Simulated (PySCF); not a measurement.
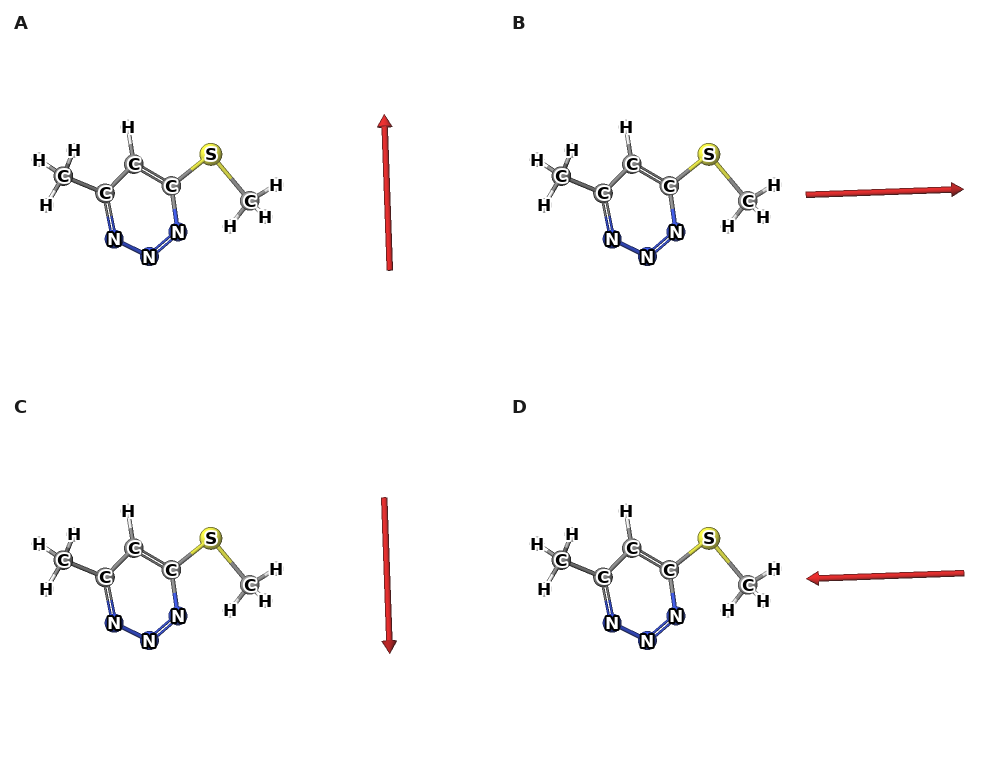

The same molecule four times, each with an arrow. Computed geometry: GFN2-xTB optimisation. No frequency run is at hand to confirm it as a minimum. Method: PBE0/pcSseg-1, gas phase (PySCF 2.14.0).

Question: Which arrow points along the dipole moment, from the negative to the positive end?

Answer: A. The dipole moment is 3.73 D.

Time and hardware: the PBE0/pcSseg-1 NMR shielding run behind this (16 atoms in its input) needed 2.3 min (wall time) on one thread (processor not recorded).
